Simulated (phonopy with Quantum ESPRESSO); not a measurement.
# SnCl₂: zone-centre modes as displacements

A single layer of SnCl₂ with a hexagonal cell, 3.0 Å from its lowest to its highest nuclei, with a = 4.117 Å in the plane. The arrows show how the atoms move in two of the vibrations at the zone centre; half a period later all arrows turn round. Modes computed with LDA in Quantum ESPRESSO and phonopy from the forces in 1 × 1 × 1 supercells with displaced atoms (6 × 6 × 1 k-points for the unit cell).

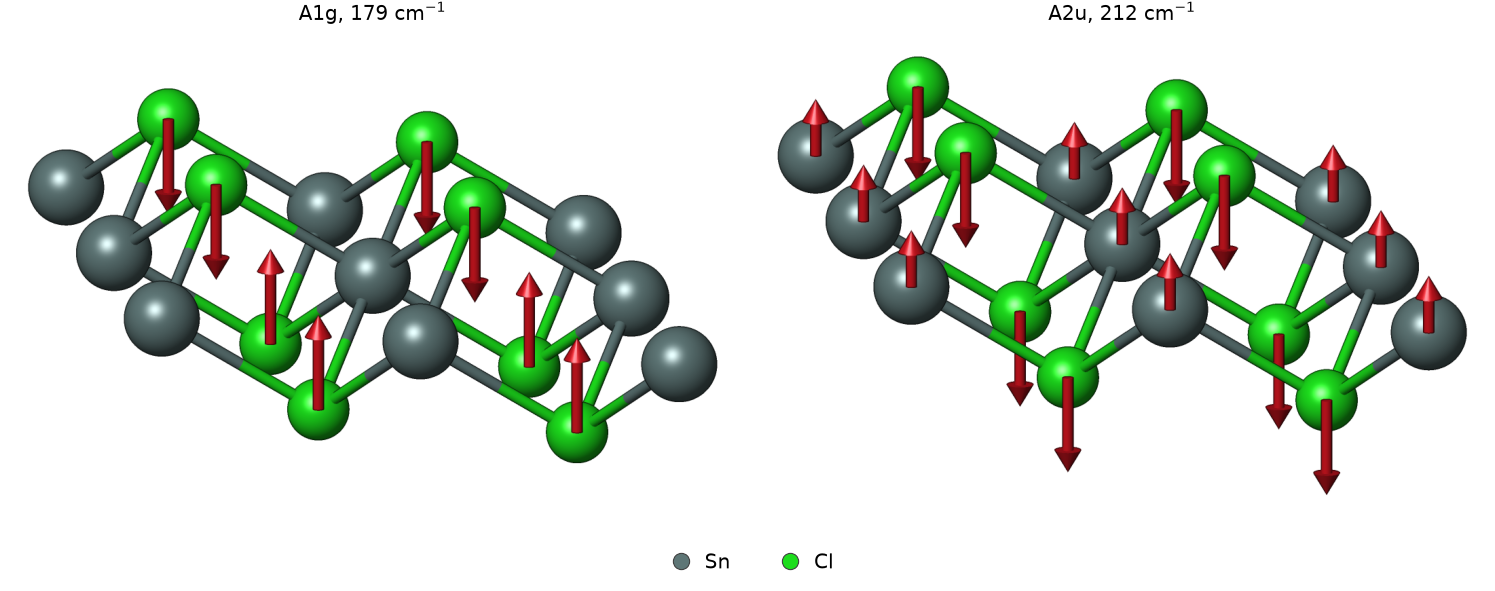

- The A1g mode at 179 cm⁻¹: only Cl atoms move.
- The A2u mode at 212 cm⁻¹: Cl has 63 % of the kinetic energy.

Cost of the run (Quantum ESPRESSO, forces on displaced supercells, LDA, SnCl2, 3 atoms, k-mesh 6×6×1, supercell 1×1×1): 1.8 min of wall time on 4 threads of Intel Xeon at 2.70GHz, shared host.

[This study's Quantum ESPRESSO runs used version 7.5.]
